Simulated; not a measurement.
## Geometry relaxation, with input and output: CH₂NO₂Sb (part 1 of 2)

- system: CH₂NO₂Sb
- method: RHF/def2-SVP

It belongs to a series of runs on one base structure; here: end point B relaxed. Figures and captions count atoms from 1; the log counts them from 0 in places.

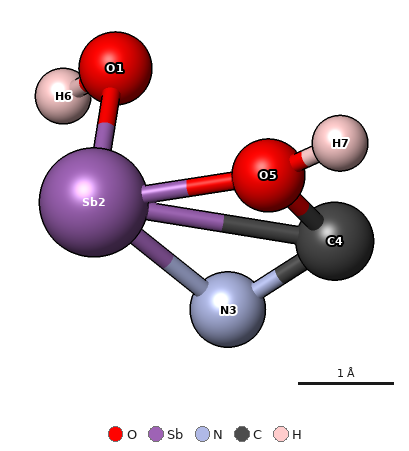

**Figure 1.** The input geometry (ball-and-stick view, seen at a tilt; atoms are numbered from 1 in the order of the input). Sticks mark near contacts.

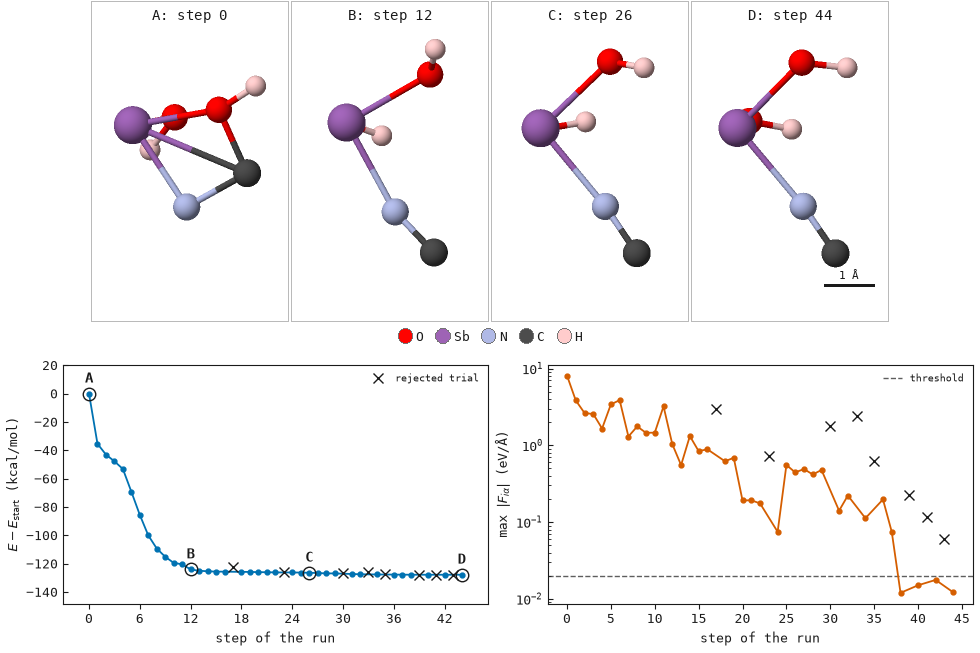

**Figure 2.** Frames of the relaxation (ball-and-stick view, seen at a tilt) above the curves, on which the letters mark them (the first geometry is step 0 here and step 1 in the log).

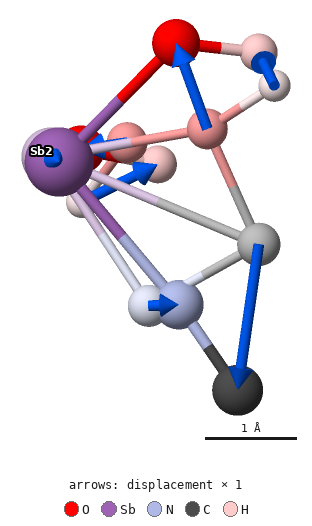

**Figure 3.** Start (faint) and end (solid) with the displacements as blue arrows, at true length (ball-and-stick view, seen at a tilt). The two geometries are laid on each other by the best rigid fit. C4 moves most after the best rigid fit: 1.63 Å. By element the largest moves are C 1.63 Å, O 1.01 Å, H 1.01 Å, N 0.34 Å, Sb 0.28 Å. Among the contacts that change: C4–O5 1.406 → 3.907 Å, Sb2–C4 2.596 → 3.225 Å, N3–C4 1.428 → 1.162 Å, O1–H6 1.036 → 0.948 Å. Bonds break: C4–O5 (1.41 → 3.91 Å). Among the angles that change: Sb2–N3–C4 96.5° → 173.5°, Sb2–O5–H7 159.7° → 119.6°, N3–Sb2–O5 64.2° → 93.6°. The energy falls by 127.8 kcal/mol in 44 geometry steps. Largest force component: 8.1 eV/Å at the start, 0.012 eV/Å at the end. The line search rejected the trial steps at points 17, 23, 30, 33, 35, 39, 41, 43 (counted from 0) and went back. (Atoms are counted from 1 in the order of the input.)

These pictures come from the run below.

## The input
```yaml
crystal:
  periodic: [false, false, false]
  atoms:
    - { symbol: O, position_ang: [-0.8839, 1.519, 0.4282] }
    - { symbol: Sb, position_ang: [-0.4031, -0.1117, 1.4269] }
    - { symbol: "N", position_ang: [-0.36, -1.1806, -0.278] }
    - { symbol: C, position_ang: [0.9164, -0.7213, -0.7245] }
    - { symbol: O, position_ang: [1.3272, -0.182, 0.5074] }
    - { symbol: H, position_ang: [-1.905, 1.4765, 0.2596] }
    - { symbol: H, position_ang: [2.29449, -0.05696, 0.33764] }
basis:
  gaussian: { orbitals: def2-SVP }
hamiltonian:
  xc: hf
relax:
  f_tol: 0.02
  max_steps: 50
```

Launched with:
```bash
dft run input.yaml --threads 1 --pin off --max-ram 2048MiB --backend cpu --events-out ev --progress --plain --runs-dir out
```

## The program's output
```
The last accepted step is kept in [file] (removed where the run ends without a failure and the disk answers)
Engine: dft, x86_64-unknown-linux-gnu
Functional definition: HF
  exchange = exact_x
  correlation = 0
1082 factors; integrals over basis functions are off by at most 3.1e-4 eV
mean field evaluation 1: about -13111.1106 eV, gradient 5.2e1 eV
mean field evaluation 2: about -13111.3323 eV, gradient 5.2e1 eV
mean field evaluation 4: about -13117.4511 eV, gradient 4.9e0 eV
mean field evaluation 8: about -13117.5596 eV, gradient 6.5e-1 eV
mean field -13117.56309316 eV, -482.0615522698 hartree, gradient 2.3e-5 eV, S^2 0.000000; 0 other end points of the search recorded, 0 dependent functions left out
the calculation of the forces begins
reference -13117.56309316 eV, -482.0615522698 hartree; 27, 27 occupied and 65, 65 virtual orbitals, 1082 factors
relax step   1: F+E_penalty+E_count = -13117.56309316 eV  Δ(F+E_penalty+E_count) = +0.000e0 eV  max|allowed force component| = 8.121e0 eV/Å  Δτ_max = 0.0000 Å  (43 SCF iters, accepted)
these checks for a lower state are left out or cut short: starts, cluster_reference, orbital_swaps, neighbouring_geometries, increment
1082 factors; integrals over basis functions are off by at most 5.1e-4 eV
mean field evaluation 16: about -13118.8038 eV, gradient 1.1e0 eV
mean field -13119.09765753 eV, -482.1179464706 hartree, gradient 2.0e-5 eV, S^2 0.000000; 0 other end points of the search recorded, 0 dependent functions left out
[... from here on the field's lines of each further geometry are left out, up to the last ...]
relax step   2: F+E_penalty+E_count = -13119.09765753 eV  Δ(F+E_penalty+E_count) = -1.535e0 eV  max|allowed force component| = 3.848e0 eV/Å  Δτ_max = 0.1941 Å  (42 SCF iters, accepted)
relax step   3: F+E_penalty+E_count = -13119.42902376 eV  Δ(F+E_penalty+E_count) = -3.314e-1 eV  max|allowed force component| = 2.638e0 eV/Å  Δτ_max = 0.1940 Å  (43 SCF iters, accepted)
relax step   4: F+E_penalty+E_count = -13119.63388217 eV  Δ(F+E_penalty+E_count) = -2.049e-1 eV  max|allowed force component| = 2.555e0 eV/Å  Δτ_max = 0.1949 Å  (41 SCF iters, accepted)
relax step   5: F+E_penalty+E_count = -13119.86900553 eV  Δ(F+E_penalty+E_count) = -2.351e-1 eV  max|allowed force component| = 1.657e0 eV/Å  Δτ_max = 0.0878 Å  (43 SCF iters, accepted)
relax step   6: F+E_penalty+E_count = -13120.56422414 eV  Δ(F+E_penalty+E_count) = -6.952e-1 eV  max|allowed force component| = 3.412e0 eV/Å  Δτ_max = 0.1998 Å  (48 SCF iters, accepted)
relax step   7: F+E_penalty+E_count = -13121.27487296 eV  Δ(F+E_penalty+E_count) = -7.106e-1 eV  max|allowed force component| = 3.880e0 eV/Å  Δτ_max = 0.1948 Å  (41 SCF iters, accepted)
relax step   8: F+E_penalty+E_count = -13121.90141319 eV  Δ(F+E_penalty+E_count) = -6.265e-1 eV  max|allowed force component| = 1.303e0 eV/Å  Δτ_max = 0.1948 Å  (42 SCF iters, accepted)
relax step   9: F+E_penalty+E_count = -13122.30264142 eV  Δ(F+E_penalty+E_count) = -4.012e-1 eV  max|allowed force component| = 1.763e0 eV/Å  Δτ_max = 0.2000 Å  (41 SCF iters, accepted)
relax step  10: F+E_penalty+E_count = -13122.55590655 eV  Δ(F+E_penalty+E_count) = -2.533e-1 eV  max|allowed force component| = 1.456e0 eV/Å  Δτ_max = 0.1944 Å  (40 SCF iters, accepted)
relax step  11: F+E_penalty+E_count = -13122.74193427 eV  Δ(F+E_penalty+E_count) = -1.860e-1 eV  max|allowed force component| = 1.463e0 eV/Å  Δτ_max = 0.2000 Å  (41 SCF iters, accepted)
relax step  12: F+E_penalty+E_count = -13122.78556114 eV  Δ(F+E_penalty+E_count) = -4.363e-2 eV  max|allowed force component| = 3.221e0 eV/Å  Δτ_max = 0.1948 Å  (42 SCF iters, accepted)
relax step  13: F+E_penalty+E_count = -13122.94330017 eV  Δ(F+E_penalty+E_count) = -1.577e-1 eV  max|allowed force component| = 1.035e0 eV/Å  Δτ_max = 0.2000 Å  (41 SCF iters, accepted)
relax step  14: F+E_penalty+E_count = -13122.98280492 eV  Δ(F+E_penalty+E_count) = -3.950e-2 eV  max|allowed force component| = 5.534e-1 eV/Å  Δτ_max = 0.1241 Å  (39 SCF iters, accepted)
relax step  15: F+E_penalty+E_count = -13122.99824714 eV  Δ(F+E_penalty+E_count) = -1.544e-2 eV  max|allowed force component| = 1.319e0 eV/Å  Δτ_max = 0.1069 Å  (40 SCF iters, accepted)
relax step  16: F+E_penalty+E_count = -13123.00962776 eV  Δ(F+E_penalty+E_count) = -1.138e-2 eV  max|allowed force component| = 8.410e-1 eV/Å  Δτ_max = 0.1084 Å  (40 SCF iters, accepted)
relax step  17: F+E_penalty+E_count = -13123.01037199 eV  Δ(F+E_penalty+E_count) = -7.442e-4 eV  max|allowed force component| = 8.882e-1 eV/Å  Δτ_max = 0.0132 Å  (40 SCF iters, accepted)
relax step  18: F+E_penalty+E_count = -13122.85623939 eV  Δ(F+E_penalty+E_count) = +1.541e-1 eV  max|allowed force component| = 2.966e0 eV/Å  Δτ_max = 0.1960 Å  (38 SCF iters, rejected (line search))
relax step  19: F+E_penalty+E_count = -13123.01728978 eV  Δ(F+E_penalty+E_count) = -6.918e-3 eV  max|allowed force component| = 6.205e-1 eV/Å  Δτ_max = 0.0279 Å  (41 SCF iters, accepted)
relax step  20: F+E_penalty+E_count = -13123.01857740 eV  Δ(F+E_penalty+E_count) = -1.288e-3 eV  max|allowed force component| = 6.884e-1 eV/Å  Δτ_max = 0.0986 Å  (40 SCF iters, accepted)
relax step  21: F+E_penalty+E_count = -13123.02552732 eV  Δ(F+E_penalty+E_count) = -6.950e-3 eV  max|allowed force component| = 1.913e-1 eV/Å  Δτ_max = 0.1139 Å  (39 SCF iters, accepted)
relax step  22: F+E_penalty+E_count = -13123.02806005 eV  Δ(F+E_penalty+E_count) = -2.533e-3 eV  max|allowed force component| = 1.927e-1 eV/Å  Δτ_max = 0.0445 Å  (40 SCF iters, accepted)
relax step  23: F+E_penalty+E_count = -13123.03378379 eV  Δ(F+E_penalty+E_count) = -5.724e-3 eV  max|allowed force component| = 1.751e-1 eV/Å  Δτ_max = 0.0553 Å  (40 SCF iters, accepted)
relax step  24: F+E_penalty+E_count = -13123.03161046 eV  Δ(F+E_penalty+E_count) = +2.173e-3 eV  max|allowed force component| = 7.318e-1 eV/Å  Δτ_max = 0.1090 Å  (40 SCF iters, rejected (line search))
relax step  25: F+E_penalty+E_count = -13123.03577216 eV  Δ(F+E_penalty+E_count) = -1.988e-3 eV  max|allowed force component| = 7.480e-2 eV/Å  Δτ_max = 0.0301 Å  (40 SCF iters, accepted)
relax step  26: F+E_penalty+E_count = -13123.03824859 eV  Δ(F+E_penalty+E_count) = -2.476e-3 eV  max|allowed force component| = 5.552e-1 eV/Å  Δτ_max = 0.0976 Å  (39 SCF iters, accepted)
relax step  27: F+E_penalty+E_count = -13123.04447748 eV  Δ(F+E_penalty+E_count) = -6.229e-3 eV  max|allowed force component| = 4.443e-1 eV/Å  Δτ_max = 0.0605 Å  (39 SCF iters, accepted)
relax step  28: F+E_penalty+E_count = -13123.05191947 eV  Δ(F+E_penalty+E_count) = -7.442e-3 eV  max|allowed force component| = 4.910e-1 eV/Å  Δτ_max = 0.0938 Å  (39 SCF iters, accepted)
relax step  29: F+E_penalty+E_count = -13123.06396628 eV  Δ(F+E_penalty+E_count) = -1.205e-2 eV  max|allowed force component| = 4.177e-1 eV/Å  Δτ_max = 0.0823 Å  (39 SCF iters, accepted)
relax step  30: F+E_penalty+E_count = -13123.06450743 eV  Δ(F+E_penalty+E_count) = -5.412e-4 eV  max|allowed force component| = 4.776e-1 eV/Å  Δτ_max = 0.0093 Å  (30 SCF iters, accepted)
relax step  31: F+E_penalty+E_count = -13123.04294205 eV  Δ(F+E_penalty+E_count) = +2.157e-2 eV  max|allowed force component| = 1.807e0 eV/Å  Δτ_max = 0.1958 Å  (39 SCF iters, rejected (line search))
relax step  32: F+E_penalty+E_count = -13123.08185651 eV  Δ(F+E_penalty+E_count) = -1.735e-2 eV  max|allowed force component| = 1.410e-1 eV/Å  Δτ_max = 0.0979 Å  (38 SCF iters, accepted)
relax step  33: F+E_penalty+E_count = -13123.09053054 eV  Δ(F+E_penalty+E_count) = -8.674e-3 eV  max|allowed force component| = 2.219e-1 eV/Å  Δτ_max = 0.1000 Å  (38 SCF iters, accepted)
relax step  34: F+E_penalty+E_count = -13123.03065999 eV  Δ(F+E_penalty+E_count) = +5.987e-2 eV  max|allowed force component| = 2.439e0 eV/Å  Δτ_max = 0.1330 Å  (40 SCF iters, rejected (line search))
relax step  35: F+E_penalty+E_count = -13123.09663432 eV  Δ(F+E_penalty+E_count) = -6.104e-3 eV  max|allowed force component| = 1.124e-1 eV/Å  Δτ_max = 0.0664 Å  (41 SCF iters, accepted)
relax step  36: F+E_penalty+E_count = -13123.09506366 eV  Δ(F+E_penalty+E_count) = +1.571e-3 eV  max|allowed force component| = 6.277e-1 eV/Å  Δτ_max = 0.0748 Å  (40 SCF iters, rejected (line search))
relax step  37: F+E_penalty+E_count = -13123.09996354 eV  Δ(F+E_penalty+E_count) = -3.329e-3 eV  max|allowed force component| = 1.974e-1 eV/Å  Δτ_max = 0.0374 Å  (40 SCF iters, accepted)
relax step  38: F+E_penalty+E_count = -13123.10267296 eV  Δ(F+E_penalty+E_count) = -2.709e-3 eV  max|allowed force component| = 7.480e-2 eV/Å  Δτ_max = 0.0374 Å  (39 SCF iters, accepted)
relax step  39: F+E_penalty+E_count = -13123.10436816 eV  Δ(F+E_penalty+E_count) = -1.695e-3 eV  max|allowed force component| = 1.199e-2 eV/Å  Δτ_max = 0.0562 Å  (39 SCF iters, accepted)
relax step  40: F+E_penalty+E_count = -13123.10383255 eV  Δ(F+E_penalty+E_count) = +5.356e-4 eV  max|allowed force component| = 2.275e-1 eV/Å  Δτ_max = 0.0507 Å  (40 SCF iters, rejected (line search))
relax step  41: F+E_penalty+E_count = -13123.10465912 eV  Δ(F+E_penalty+E_count) = -2.910e-4 eV  max|allowed force component| = 1.505e-2 eV/Å  Δτ_max = 0.0246 Å  (41 SCF iters, accepted)
relax step  42: F+E_penalty+E_count = -13123.10435254 eV  Δ(F+E_penalty+E_count) = +3.066e-4 eV  max|allowed force component| = 1.158e-1 eV/Å  Δτ_max = 0.0327 Å  (40 SCF iters, rejected (line search))
relax step  43: F+E_penalty+E_count = -13123.10476851 eV  Δ(F+E_penalty+E_count) = -1.094e-4 eV  max|allowed force component| = 1.768e-2 eV/Å  Δτ_max = 0.0160 Å  (41 SCF iters, accepted)
relax step  44: F+E_penalty+E_count = -13123.10467156 eV  Δ(F+E_penalty+E_count) = +9.696e-5 eV  max|allowed force component| = 6.073e-2 eV/Å  Δτ_max = 0.0206 Å  (41 SCF iters, rejected (line search))
the calculation of the forces begins
reference -13123.10481085 eV, -482.2652066388 hartree; 27, 27 occupied and 65, 65 virtual orbitals, 1075 factors
relax step  45: F+E_penalty+E_count = -13123.10481085 eV  Δ(F+E_penalty+E_count) = -4.234e-5 eV  max|allowed force component| = 1.219e-2 eV/Å  Δτ_max = 0.0100 Å  (41 SCF iters, accepted)
1075 factors; integrals over basis functions are off by at most 5.2e-4 eV
mean field evaluation 416: about -13123.0851 eV, gradient 8.9e-1 eV
mean field -13123.10481085 eV, -482.2652066388 hartree, gradient 1.7e-5 eV, S^2 0.000000; 1 other end points of the search recorded, 0 dependent functions left out
the calculation of the forces begins
reference -13123.10481085 eV, -482.2652066388 hartree; 27, 27 occupied and 65, 65 virtual orbitals, 1075 factors
Total energy: -13123.10481085 eV, -482.2652066388 hartree
Atom 0 at    -1.124515     1.327517     0.741369 Å, force     0.003805     0.001765    -0.010556 eV/Å
Atom 1 at    -0.164351    -0.200336     1.443975 Å, force     0.002218     0.000505     0.001038 eV/Å
Atom 2 at    -0.171077    -1.205927    -0.363205 Å, force    -0.000658    -0.001961     0.001186 eV/Å
Atom 3 at    -0.217846    -1.875068    -1.311516 Å, force    -0.000446     0.001357    -0.000881 eV/Å
Atom 4 at     1.655025     0.427473     1.228596 Å, force    -0.000537     0.002702    -0.012191 eV/Å
Atom 5 at    -0.963773     1.614391    -0.147269 Å, force    -0.002767    -0.002267     0.009439 eV/Å
Atom 6 at     1.972627     0.654890     0.365291 Å, force    -0.001615    -0.002100     0.011964 eV/Å
Dipole moment:     0.016059     0.217809     0.311335 e Å
```

## Trajectory as extended XYZ (Å, eV, eV/Å), 30 of the 45 frames kept, from step=1 to step=45
```
7
Properties=species:S:1:pos:R:3:forces:R:3 step=1 energy=-13117.56309
O    -0.8839    1.5190    0.4282   -3.9363  -0.0268   0.2371
Sb   -0.4031   -0.1117    1.4269   -2.9171  -0.2285   0.5034
N    -0.3600   -1.1806   -0.2780    4.1916   1.1850  -2.8737
C     0.9164   -0.7213   -0.7245   -7.7339  -3.7000   1.5778
O     1.3272   -0.1820    0.5074    8.1208   1.7245  -1.3028
H    -1.9050    1.4765    0.2596    3.8524   0.4073   0.3392
H     2.2945   -0.0570    0.3376   -1.5775   0.6384   1.5190
7
Properties=species:S:1:pos:R:3:forces:R:3 step=3 energy=-13119.42902
O    -0.9950    1.6134    0.7390   -2.6378  -1.0961  -1.7157
Sb   -0.5173   -0.1924    1.3889    0.4892   0.4938  -0.0302
N    -0.3450   -1.2619   -0.2995    0.0388   0.8273   0.3076
C     0.8264   -0.9775   -0.6967   -0.0451  -0.9385  -0.8723
O     1.4384   -0.1102    0.4322   -0.8941  -0.1261   0.4445
H    -1.7641    1.5566    0.0805    2.5082   0.4504   1.7464
H     2.3426    0.1149    0.3128    0.5407   0.3893   0.1198
7
Properties=species:S:1:pos:R:3:forces:R:3 step=4 energy=-13119.63388
O    -1.0659    1.5737    0.8363   -2.0725  -0.8333  -2.4903
Sb   -0.4951   -0.2035    1.4355    0.5713   0.4719  -0.4263
N    -0.3899   -1.2016   -0.3041    0.8388   0.3054  -0.1045
C     0.8119   -1.0338   -0.7036   -1.4094  -0.5482  -0.1058
O     1.4151   -0.0934    0.4287    0.0485   0.0110   0.2566
H    -1.6039    1.5271   -0.0264    1.9537   0.3615   2.5555
H     2.3138    0.1743    0.2909    0.0695   0.2317   0.3148
7
Properties=species:S:1:pos:R:3:forces:R:3 step=6 energy=-13120.56422
O    -1.2295    1.4830    0.8351   -0.0684   0.0904  -0.1122
Sb   -0.3395   -0.1036    1.4566    1.1582  -0.4195  -0.1152
N    -0.4904   -1.0864   -0.2975    1.8766  -0.2448  -1.1935
C     0.6139   -1.0877   -0.8579   -3.4124  -1.2155  -0.2855
O     1.4762   -0.0598    0.4807    0.6208   1.0992   1.2778
H    -1.4330    1.4043   -0.0871   -0.0226   0.3463  -0.1930
H     2.3884    0.1932    0.4274   -0.1522   0.3440   0.6216
```

The run behind this (7 atoms in its input) took 5.4 min (wall time) on one thread of AMD EPYC (Zen 3), with a peak memory of 0.2 GiB. The host was shared, and the program was a development build.
